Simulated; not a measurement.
# LiPb2N3: geometry relaxation (part 1 of 2)

- system: LiPb2N3 (Cmmm, 6 atoms in the cell)
- method: DFT, r2SCAN+rVV10, plane waves, PAW, no spin polarisation

The structure was built on a prototype by a generator; it need not be a known phase. The geometry comes from this level: PBEsol.

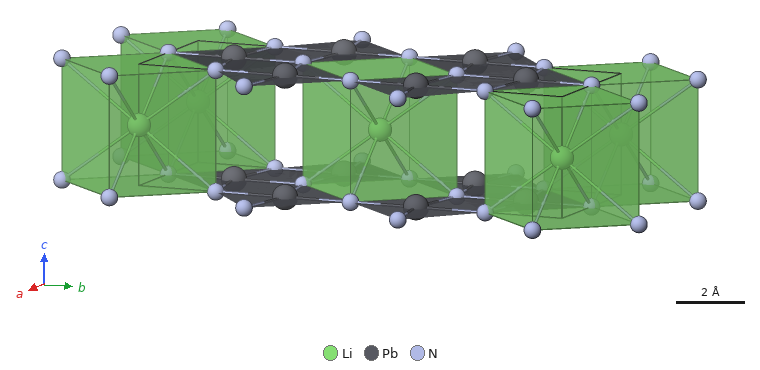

Fig. 1: The input geometry (polyhedral view of the cell 2 times as large as that of the calculation, set on its symmetry axes, seen slightly off an axis; polyhedra are completed across the faces of the cell). An atom can appear more than once, as a periodic image.

### Input file
```yaml
crystal:
  lattice:
    - [2.1572356177, -6.8284352959, 0.0]
    - [2.1572356177, 6.8284352959, 0.0]
    - [0.0, 0.0, 3.6419834111]
  atoms:
    - { symbol: Li, position: [0.0, 0.0, 0.5] }
    - { symbol: Pb, position: [0.6547664952, 0.3452335048, 0.0] }
    - { symbol: Pb, position: [0.3452335048, 0.6547664952, 0.0] }
    - { symbol: "N", position: [0.181779314, 0.818220686, 0.0] }
    - { symbol: "N", position: [0.818220686, 0.181779314, 0.0] }
    - { symbol: "N", position: [0.5, 0.5, 0.0] }
kpoints:
  mp_grid: { grid: [6, 6, 6] }
hamiltonian:
  xc: r2scan
  dispersion: rvv10
scf:
  occupations: { method: fermi_dirac, width: 0.03 }
relax:
  f_tol: 0.01
  cell: {}
  max_steps: 120
output:
  write_density: true
  write_potential: true
  elf: true
  volumetric_format: npy
```

Run on 2 threads of Arm Neoverse V1, 24 GiB of memory available, shared host.

Launched with:
```bash
dft run input.yaml --threads 2 --pin off --max-ram 2211MiB --backend cpu --events-out ev --progress --plain --runs-dir out
```

### Output
```
Engine: dft, aarch64-unknown-linux-gnu
Pseudopotentials: kind: paw
Pseudopotential: Li, paw, valence charge 3, recommended cutoff 500 eV (meta_gga), Li.paw
Pseudopotential: Pb, paw, valence charge 14, recommended cutoff 500 eV (meta_gga), Pb.paw
Pseudopotential: N, paw, valence charge 5, recommended cutoff 500 eV (meta_gga), N.paw
Functional definition: r2SCAN+rVV10
  parameter k0 = 0.174
  parameter k1 = 0.065
  parameter a1 = 4.9479
  exchange = r2scan_x(k0 = k0, k1 = k1, a1 = a1)
  correlation = r2scan_c + rvv10(11.95, 0.0093)
Crystal: 6 atoms, lattice volume = 107.297 Å³
Basis set: ecut = 500 eV, 2735 PW (Γ), exchange–correlation on 240×240×120 points (64 copies of the dense FFT grid, shifted against one another)
Bands: 29, of which v1, the nominal top of the filled ones, is band 23 counted from 1 (22 counted from 0)
Symmetry: 8 space group operations
Space group: Cmmm (ITA 65), of the structure as read, at distance tolerance 4.8e-5 Å
k-points: 52 of 216
Non-local potential: Li, projectors of the file, l = 0: 3, l = 1: 2, l = 2: 1
Non-local potential: Pb, projectors of the file, l = 0: 2, l = 1: 2, l = 2: 2, l = 3: 2
Non-local potential: N, projectors of the file, l = 0: 2, l = 1: 2, l = 2: 1
PAW form: soft (Blöchl's): semilocal exchange-correlation on the pseudo side does not see the compensation charge
rVV10 density: all electrons in the spheres
PAW frozen core: Pb, regenerated for the run's functional (the file was generated under x = pbe(κ = 0.804, μ = 0.2195149727645171), c = pbe(β = 0.06672455060314922))
PAW frozen core: N, regenerated for the run's functional (the file was generated under x = pbe(κ = 0.804, μ = 0.2195149727645171), c = pbe(β = 0.06672455060314922))
PAW one-centre angular grid: Li, 302 points (default); XC on 327 of its mesh's 2665 points in the sphere
PAW one-centre angular grid: Pb, 590 points (default); XC on 160 Gauss nodes
PAW one-centre angular grid: N, 302 points (default); XC on 160 Gauss nodes
Initial density: superposition of atomic densities (neutral atoms: chi_scale 0, normalization atom), corrected by the library's trained network
Initial wavefunctions: pseudopotential atomic-orbital guess
Functional: x = r2scan, c = r2scan + rvv10(b = 11.95, C = 0.0093); τ floored in thin density (d = 2e-4 eV/Å³)
SCF iter   1: F=—  HF=-25186.902890 eV  |F-HF|=—  |Δ(HF+E_count)|=         —  Δρ=1.27e-2  dr2=9.82e-2  dr2_τ=1.18e-1  ethr=1.77e-3  ⟨swp⟩=8.2  Hψ=8483  notcnv=0  defer=7
preconditioner: auto → LDOS  [metal: Δε(μ)=0.040 eV  Ē_g=14.944 eV  σ=0.030 eV  W_gap=0.31  n_scr=26 (ndim 8)  ℏωp=23.8 eV  f_vac=0.011  D(μ)=2.39/eV (n_scr^D=18)  β→1.0]
SCF iter   2: F=—  HF=-25186.963492 eV  |F-HF|=—  |Δ(HF+E_count)|=   6.06e-2  Δρ=3.04e-3  dr2=8.56e-3  dr2_τ=4.66e-4  ethr=2.13e-4  ⟨swp⟩=3.5  Hψ=3440  notcnv=0  defer=65
preconditioner: auto → Kerker (q_TF=auto, 2.369 Å⁻¹)  [metal: Δε(μ)=0.041 eV  Ē_g=14.873 eV  σ=0.030 eV  W_gap=0.33  n_scr=26 (ndim 8)  ℏωp=23.8 eV  f_vac=0.008  D(μ)=2.70/eV (n_scr^D=18)  β→0.5]
SCF iter   3: F=—  HF=-25186.961889 eV  |F-HF|=—  |Δ(HF+E_count)|=   1.60e-3  Δρ=1.28e-3  dr2=1.58e-3  dr2_τ=3.90e-4  ethr=1.86e-5  ⟨swp⟩=2.7  Hψ=2837  notcnv=0  defer=65
SCF iter   4: F=—  HF=-25186.961864 eV  |F-HF|=—  |Δ(HF+E_count)|=   2.53e-5  Δρ=5.65e-4  dr2=4.94e-4  dr2_τ=3.59e-5  ethr=3.43e-6  ⟨swp⟩=2.0  Hψ=1977  notcnv=0  defer=65
SCF iter   5: F=—  HF=-25186.961897 eV  |F-HF|=—  |Δ(HF+E_count)|=   3.34e-5  Δρ=3.00e-4  dr2=1.15e-4  dr2_τ=5.70e-6  ethr=1.07e-6  ⟨swp⟩=2.2  Hψ=1717  notcnv=0  defer=65
SCF iter   6: F=—  HF=-25186.961902 eV  |F-HF|=—  |Δ(HF+E_count)|=   4.83e-6  Δρ=9.29e-5  dr2=1.64e-5  dr2_τ=1.91e-6  ethr=2.49e-7  ⟨swp⟩=2.5  Hψ=2272  notcnv=0  defer=65
SCF iter   7: F=—  HF=-25186.961924 eV  |F-HF|=—  |Δ(HF+E_count)|=   2.24e-5  Δρ=2.51e-5  dr2=1.27e-6  dr2_τ=3.70e-8  ethr=3.57e-8  ⟨swp⟩=2.8  Hψ=2362  notcnv=0  defer=65
SCF iter   8: F=-25186.961925 eV  HF=-25186.961925 eV  |F-HF|=3.80e-9  |Δ(HF+E_count)|=   3.32e-7  Δρ=7.78e-6  dr2=7.24e-8  dr2_τ=3.21e-9  ethr=2.17e-10  ⟨swp⟩=9.7  Hψ=12014  notcnv=0
SCF 1 converged in 8 iterations: F = -25186.961925 eV  dr2 = 7.24e-8
  greatest PAW one-centre occupation: 0.999 electrons in one spin orbital (limit 2), on the Li atom at site 0 (counted from 0), in its partial waves of l = 0
relax step   1: F+E_penalty+E_count = -25186.96192460 eV  Δ(F+E_penalty+E_count) = +0.000e0 eV  max|allowed force component| = 2.918e-2 eV/Å  Δτ_max = 0.0000 Å  P = -0.275 GPa  Ω = 107.297 Å³  (8 SCF iters, dr2 threshold 1.00e-7 eV, accepted)
Crystal: 6 atoms, lattice volume = 106.361 Å³
Basis set: ecut = 500 eV, 2723 PW (Γ), exchange–correlation on 240×240×120 points (64 copies of the dense FFT grid, shifted against one another)
rVV10 density: all electrons in the spheres
Initial density: handed on by an earlier stage of this run
Initial wavefunctions: those handed on with the density
iter 1 solved again at ethr=1.52e-6 eV; its pass at ethr=3.10e-3 eV (dr2=6.97e-4 eV) is discarded
SCF iter   1: F=—  HF=-25186.957849 eV  |F-HF|=—  |Δ(HF+E_count)|=         —  Δρ=7.21e-4  dr2=6.70e-4  dr2_τ=1.72e-3  ethr=1.52e-6  ⟨swp⟩=2.8  Hψ=10352  notcnv=0
preconditioner: auto → Kerker (q_TF=auto, 2.373 Å⁻¹)  [metal: Δε(μ)=0.007 eV  Ē_g=14.934 eV  σ=0.030 eV  W_gap=0.06  n_scr=26 (ndim 8)  ℏωp=23.9 eV  f_vac=0.007  D(μ)=2.78/eV (n_scr^D=18)]
SCF iter   2: F=—  HF=-25186.963000 eV  |F-HF|=—  |Δ(HF+E_count)|=   5.15e-3  Δρ=5.56e-4  dr2=4.46e-4  dr2_τ=5.30e-5  ethr=1.46e-6  ⟨swp⟩=2.2  Hψ=2921  notcnv=0
SCF iter   3: F=—  HF=-25186.962933 eV  |F-HF|=—  |Δ(HF+E_count)|=   6.69e-5  Δρ=3.01e-4  dr2=1.30e-4  dr2_τ=1.10e-6  ethr=9.70e-7  ⟨swp⟩=1.0  Hψ=1508  notcnv=0
SCF iter   4: F=—  HF=-25186.962942 eV  |F-HF|=—  |Δ(HF+E_count)|=   9.07e-6  Δρ=1.23e-4  dr2=2.63e-5  dr2_τ=5.89e-7  ethr=2.83e-7  ⟨swp⟩=2.1  Hψ=1841  notcnv=0
SCF iter   5: F=—  HF=-25186.962941 eV  |F-HF|=—  |Δ(HF+E_count)|=   1.32e-6  Δρ=4.45e-5  dr2=3.67e-6  dr2_τ=9.49e-8  ethr=5.72e-8  ⟨swp⟩=2.6  Hψ=2348  notcnv=0
SCF iter   6: F=—  HF=-25186.962941 eV  |F-HF|=—  |Δ(HF+E_count)|=   1.81e-7  Δρ=3.89e-5  dr2=3.84e-6  dr2_τ=2.52e-7  ethr=7.98e-9  ⟨swp⟩=2.0  Hψ=2105  notcnv=0
SCF iter   7: F=-25186.962940 eV  HF=-25186.962940 eV  |F-HF|=1.77e-7  |Δ(HF+E_count)|=   5.04e-7  Δρ=1.24e-5  dr2=3.19e-7  dr2_τ=2.14e-8  ethr=7.11e-10  ⟨swp⟩=10.5  Hψ=11590  notcnv=0
SCF 2 converged in 7 iterations: F = -25186.962940 eV  dr2 = 3.19e-7
relax step   2: F+E_penalty+E_count = -25186.96294023 eV  Δ(F+E_penalty+E_count) = -1.016e-3 eV  max|allowed force component| = 1.050e-2 eV/Å  Δτ_max = 0.0008 Å  P = -0.055 GPa  Ω = 106.361 Å³  energy of the carried Pulay correction = +1.524e-4 eV  (7 SCF iters, dr2 threshold 3.27e-7 eV, accepted)
Crystal: 6 atoms, lattice volume = 106.291 Å³
rVV10 density: all electrons in the spheres
iter 1 solved again at ethr=1.76e-7 eV; its pass at ethr=3.10e-3 eV (dr2=8.08e-5 eV) is discarded
SCF iter   1: F=—  HF=-25186.962911 eV  |F-HF|=—  |Δ(HF+E_count)|=         —  Δρ=2.75e-4  dr2=9.01e-5  dr2_τ=2.36e-4  ethr=1.76e-7  ⟨swp⟩=2.5  Hψ=8813  notcnv=0
preconditioner: auto → Kerker (q_TF=auto, 2.373 Å⁻¹)  [metal: Δε(μ)=0.037 eV  Ē_g=14.936 eV  σ=0.030 eV  W_gap=0.29  n_scr=26 (ndim 8)  ℏωp=23.9 eV  f_vac=0.008  D(μ)=2.81/eV (n_scr^D=18)]
SCF iter   2: F=—  HF=-25186.962969 eV  |F-HF|=—  |Δ(HF+E_count)|=   5.85e-5  Δρ=1.16e-4  dr2=1.28e-5  dr2_τ=2.30e-6  ethr=1.76e-7  ⟨swp⟩=2.0  Hψ=2150  notcnv=0
SCF iter   3: F=—  HF=-25186.962986 eV  |F-HF|=—  |Δ(HF+E_count)|=   1.70e-5  Δρ=5.86e-5  dr2=6.63e-6  dr2_τ=1.85e-7  ethr=2.78e-8  ⟨swp⟩=1.5  Hψ=1567  notcnv=0
SCF iter   4: F=—  HF=-25186.962986 eV  |F-HF|=—  |Δ(HF+E_count)|=   5.73e-7  Δρ=2.99e-5  dr2=1.83e-6  dr2_τ=1.88e-7  ethr=1.44e-8  ⟨swp⟩=2.1  Hψ=1797  notcnv=0
SCF iter   5: F=—  HF=-25186.962985 eV  |F-HF|=—  |Δ(HF+E_count)|=   2.37e-7  Δρ=1.49e-5  dr2=7.11e-7  dr2_τ=1.97e-8  ethr=3.99e-9  ⟨swp⟩=2.0  Hψ=1923  notcnv=0
SCF iter   6: F=—  HF=-25186.962985 eV  |F-HF|=—  |Δ(HF+E_count)|=   7.84e-8  Δρ=5.28e-6  dr2=9.23e-8  dr2_τ=2.30e-9  ethr=1.55e-9  ⟨swp⟩=2.4  Hψ=1927  notcnv=0
SCF iter   7: F=-25186.962985 eV  HF=-25186.962985 eV  |F-HF|=8.62e-9  |Δ(HF+E_count)|=   1.90e-8  Δρ=2.21e-6  dr2=1.50e-8  dr2_τ=3.53e-10  ethr=5.36e-11  ⟨swp⟩=10.8  Hψ=10317  notcnv=0
SCF 3 converged in 7 iterations: F = -25186.962985 eV  dr2 = 1.50e-8
relax step   3: F+E_penalty+E_count = -25186.96298529 eV  Δ(F+E_penalty+E_count) = -4.505e-5 eV  max|allowed force component| = 5.523e-3 eV/Å  Δτ_max = 0.0024 Å  P = +0.035 GPa  Ω = 106.291 Å³  energy of the carried Pulay correction = +1.639e-4 eV  (7 SCF iters, dr2 threshold 2.46e-8 eV, accepted)
Crystal: 6 atoms, lattice volume = 106.319 Å³
rVV10 density: all electrons in the spheres
iter 1 solved again at ethr=1.62e-8 eV; its pass at ethr=3.10e-3 eV (dr2=7.46e-6 eV) is discarded
SCF iter   1: F=—  HF=-25186.962986 eV  |F-HF|=—  |Δ(HF+E_count)|=         —  Δρ=8.20e-5  dr2=8.47e-6  dr2_τ=1.64e-5  ethr=1.62e-8  ⟨swp⟩=2.2  Hψ=8591  notcnv=0
preconditioner: auto → Kerker (q_TF=auto, 2.373 Å⁻¹)  [metal: Δε(μ)=0.032 eV  Ē_g=14.934 eV  σ=0.030 eV  W_gap=0.25  n_scr=26 (ndim 8)  ℏωp=23.9 eV  f_vac=0.008  D(μ)=2.81/eV (n_scr^D=18)]
SCF iter   2: F=—  HF=-25186.962993 eV  |F-HF|=—  |Δ(HF+E_count)|=   6.38e-6  Δρ=3.26e-5  dr2=1.24e-6  dr2_τ=1.84e-7  ethr=1.62e-8  ⟨swp⟩=2.0  Hψ=2137  notcnv=0
SCF iter   3: F=—  HF=-25186.962993 eV  |F-HF|=—  |Δ(HF+E_count)|=   4.69e-8  Δρ=1.55e-5  dr2=6.58e-7  dr2_τ=1.24e-8  ethr=2.69e-9  ⟨swp⟩=1.2  Hψ=1517  notcnv=0
SCF iter   4: F=—  HF=-25186.962993 eV  |F-HF|=—  |Δ(HF+E_count)|=   5.95e-8  Δρ=1.11e-5  dr2=2.10e-7  dr2_τ=2.40e-8  ethr=1.43e-9  ⟨swp⟩=2.0  Hψ=1814  notcnv=0
SCF iter   5: F=—  HF=-25186.962993 eV  |F-HF|=—  |Δ(HF+E_count)|=   3.45e-8  Δρ=4.41e-6  dr2=7.30e-8  dr2_τ=1.86e-9  ethr=4.57e-10  ⟨swp⟩=2.1  Hψ=1985  notcnv=0
SCF iter   6: F=-25186.962993 eV  HF=-25186.962993 eV  |F-HF|=4.75e-9  |Δ(HF+E_count)|=   9.36e-9  Δρ=1.68e-6  dr2=8.35e-9  dr2_τ=2.17e-10  ethr=5.28e-11  ⟨swp⟩=8.8  Hψ=10481  notcnv=0
SCF 4 converged in 6 iterations: F = -25186.962993 eV  dr2 = 8.35e-9
relax step   4: F+E_penalty+E_count = -25186.96299265 eV  Δ(F+E_penalty+E_count) = -7.366e-6 eV  max|allowed force component| = 7.581e-4 eV/Å  Δτ_max = 0.0006 Å  P = +0.003 GPa  Ω = 106.319 Å³  energy of the carried Pulay correction = +1.594e-4 eV  (6 SCF iters, dr2 threshold 2.43e-8 eV, accepted)
rVV10 density: all electrons in the spheres
Initial wavefunctions: pseudopotential atomic-orbital guess (no wavefunctions were taken with the density)
iter 1 solved again at ethr=2.46e-7 eV; its pass at ethr=3.10e-3 eV (dr2=1.13e-4 eV) is discarded
SCF iter   1: F=—  HF=-25186.962868 eV  |F-HF|=—  |Δ(HF+E_count)|=         —  Δρ=1.44e-5  dr2=2.83e-8  dr2_τ=4.64e-8  ethr=2.46e-7  ⟨swp⟩=4.1  Hψ=12720  notcnv=0
eigensolver tolerance schedule: the retry pair's looser diagonalisation over-reported the residual by 3986.59 of it (diagonalisation noise at 0.46 of the residual, at the tolerance the schedule requests for it); recorded, not acted on — ethr = c·dr2/N_el stays at c = 1.0e-1
preconditioner: auto → Kerker (q_TF=auto, 2.373 Å⁻¹)  [metal: Δε(μ)=0.033 eV  Ē_g=14.934 eV  σ=0.030 eV  W_gap=0.26  n_scr=26 (ndim 8)  ℏωp=23.9 eV  f_vac=0.008  D(μ)=2.81/eV (n_scr^D=18)]
SCF iter   2: F=—  HF=-25186.962849 eV  |F-HF|=—  |Δ(HF+E_count)|=   1.97e-5  Δρ=7.52e-6  dr2=1.22e-8  dr2_τ=1.59e-8  ethr=6.16e-11  ⟨swp⟩=4.2  Hψ=3700  notcnv=0
SCF iter   3: F=—  HF=-25186.962849 eV  |F-HF|=—  |Δ(HF+E_count)|=   1.42e-8  Δρ=3.64e-6  dr2=5.10e-9  dr2_τ=4.29e-9  ethr=2.65e-11  ⟨swp⟩=2.0  Hψ=2708  notcnv=0
SCF iter   4: F=—  HF=-25186.962849 eV  |F-HF|=—  |Δ(HF+E_count)|=   2.57e-9  Δρ=1.62e-6  dr2=2.05e-9  dr2_τ=7.27e-10  ethr=1.11e-11  ⟨swp⟩=2.0  Hψ=2452  notcnv=0
SCF iter   5: F=—  HF=-25186.962849 eV  |F-HF|=—  |Δ(HF+E_count)|=  8.59e-10  Δρ=9.34e-7  dr2=2.06e-9  dr2_τ=1.62e-10  ethr=4.46e-12  ⟨swp⟩=2.0  Hψ=2058  notcnv=0
SCF iter   6: F=—  HF=-25186.962849 eV  |F-HF|=—  |Δ(HF+E_count)|=  3.97e-10  Δρ=1.69e-7  dr2=1.82e-10  dr2_τ=3.28e-12  ethr=4.46e-12  ⟨swp⟩=1.8  Hψ=1576  notcnv=0
SCF iter   7: F=-25186.962849 eV  HF=-25186.962849 eV  |F-HF|=4.37e-11  |Δ(HF+E_count)|=  3.64e-12  Δρ=6.88e-8  dr2=7.36e-12  dr2_τ=3.38e-13  ethr=1.00e-12  ⟨swp⟩=8.4  Hψ=9418  notcnv=0
SCF 5 converged in 7 iterations: F = -25186.962849 eV  dr2 = 7.36e-12
relax step   5: F+E_penalty+E_count = -25186.96284853 eV  Δ(F+E_penalty+E_count) = +1.441e-4 eV  max|allowed force component| = 7.505e-4 eV/Å  Δτ_max = 0.0000 Å  P = +0.002 GPa  Ω = 106.319 Å³  stress off target by 2.21e-2 GPa  SCF on the basis re-selected at this cell (its energy is not comparable with the rows above)  (7 SCF iters)
```

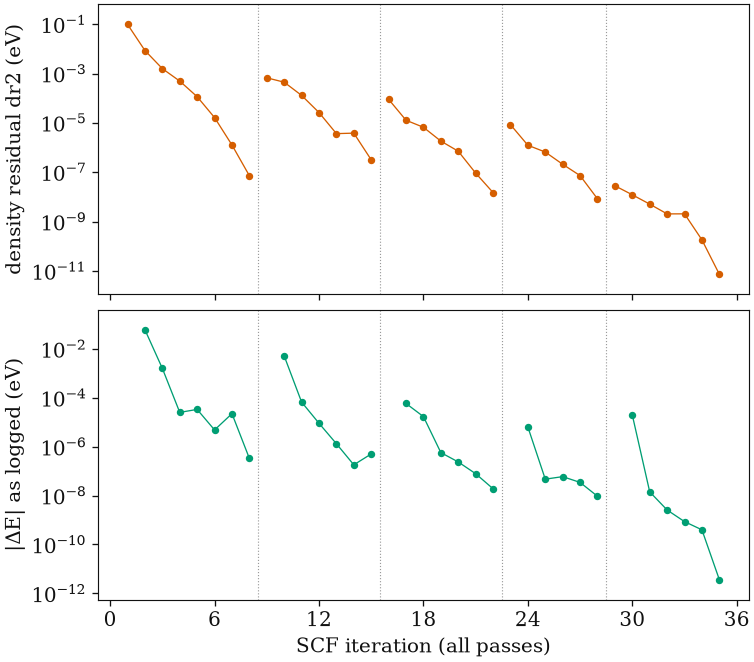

Fig. 2: Convergence of the self-consistent field: density residual dr2 and size of the energy change against the SCF iteration. The dotted lines part the SCF passes of the relaxation: geometry steps, rejected trials and re-solves on a re-selected basis. The 5 passes take 6 to 8 iterations each, 35 in all.

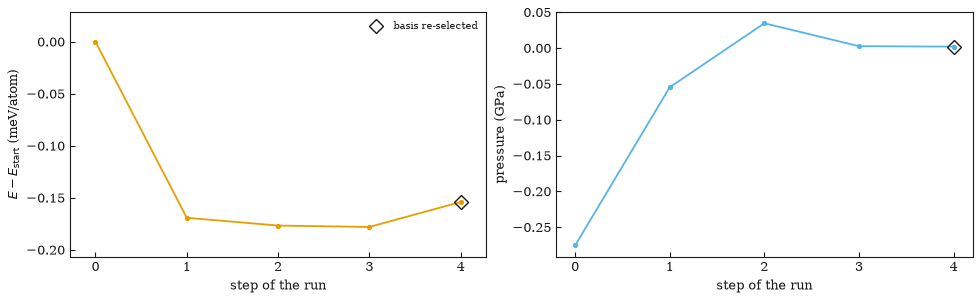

Fig. 3: Progress of the relaxation, step by step (the first geometry is step 0 here and step 1 in the log).

Cost: the r2SCAN+rVV10 relaxation behind this (6 atoms in its input) took 1.7 min on 2 threads of Arm Neoverse V1. The machine was shared, and the program was a development build.
